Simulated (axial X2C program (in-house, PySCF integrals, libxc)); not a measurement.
**Relativistic diatomic calculation for TeN**

System: TeN, single determinant with Ω = 1/2.
Method: B3LYP, two-component X2C with atomic mean-field Coulomb and Gaunt terms, Te dyall-cv3z, N dyall-av3z (cores contracted) (axial X2C program (in-house, PySCF integrals, libxc)).

### Input
```
{"zs": [52, 7], "q": 0, "bas": ["dyall-cv3z", "dyall-av3z"], "levels": ["PBE0", "HF", "B3LYP"], "cc": true, "r0": 1.88, "thr": -1.0, "nmax": 90, "npts": 10, "nst": 2, "ntry": 6}
```

The line is the task of a batch: nuclear charges, charge, bases, the levels to run, a first guess of the distance and further settings. This report covers B3LYP with spin-orbit coupling. The log is that of the reference distance 1.872 Å.

Hardware: 1 thread of AMD EPYC (Zen 4), 24 GiB of memory available, shared host.

Launched within a batch (the task file carries these settings):
```bash
python <driver script> task.json out
```

### Log
```
two-component X2C + atomic mean field  B3LYP
basis functions 181  fitting functions 920  grid points 5075
iter        total energy     max residual
   1      -6845.761696660     1.01e-01
   2      -6845.762618852     1.37e-02
   3      -6845.763298532     2.69e-02
   4      -6845.763495641     1.35e-03
   5      -6845.763534638     3.47e-03
   6      -6845.763553978     7.09e-04
   7      -6845.763561671     1.08e-03
   8      -6845.763562165     1.41e-04
   9      -6845.763562306     7.25e-05
  10      -6845.763562312     1.93e-05
converged
one-electron -9591.45413864  Coulomb 2831.29604669  exact exchange -36.22829082  xc functional -148.22557914  nuclear repulsion 102.89556879  atomic mean-field constant -4.04716920
```

### The points of the curve

| R (Å) | E (hartree) | dipole (D; origin at the first atom, positive when the second is positive) | highest filled (eV) | lowest empty (eV) |
| --- | --- | --- | --- | --- |
| 1.629 | −6845.716121 | −2.97 | −5.49 | −3.54 |
| 1.704 | −6845.744433 | −2.97 | −5.72 | −3.76 |
| 1.760 | −6845.756177 | −2.94 | −5.88 | −3.92 |
| 1.816 | −6845.762015 | −2.88 | −6.04 | −4.08 |
| 1.872 | −6845.763562 | −2.80 | −6.18 | −4.22 |
| 1.938 | −6845.761624 | −2.67 | −6.32 | −4.35 |
| 2.003 | −6845.757091 | −2.54 | −6.43 | −4.45 |
| 2.087 | −6845.749075 | −2.36 | −6.53 | −4.53 |
| 2.190 | −6845.737730 | −2.15 | −6.61 | −4.58 |
| 2.340 | −6845.720711 | −1.89 | −6.65 | −4.60 |

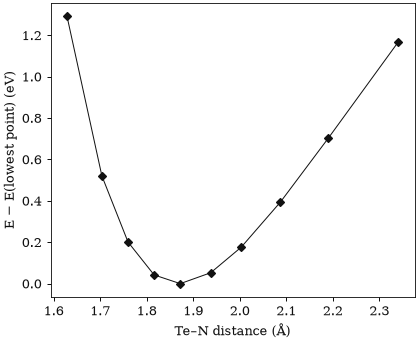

*Energy at 10 bond lengths, for one set of occupations held fixed; the line joins the points.*

A polynomial of degree 6 through 9 points gives rₑ = 1.869 Å, ωₑ = 752.1 cm⁻¹, ωₑxₑ = 6.9 cm⁻¹ and Bₑ = 0.3817 cm⁻¹. The minimum lies 2.78 eV below Te + N, each computed as one determinant at the same level.

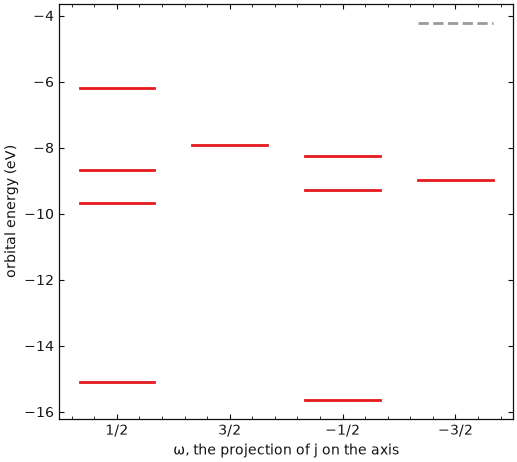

*Orbital energies near the frontier at 1.87 Å, filled (solid) and empty (dashed).*

The highest filled spinor (1/2; 55 % Te p, 30 % N p) lies at −6.18 eV, the lowest empty one (−3/2; 58 % Te p, 26 % N p) at −4.22 eV.

### Results in brief

| quantity | value |
| --- | --- |
| outcome | converged |
| bond length rₑ | 1.869 Å |
| ωₑ | 752.1 cm⁻¹ |
| energy at the minimum | −6845.76357 hartree |
| depth below the fragments | 2.78 eV |
| wall time | 9.5 s |
| peak memory | 0.7 GiB |
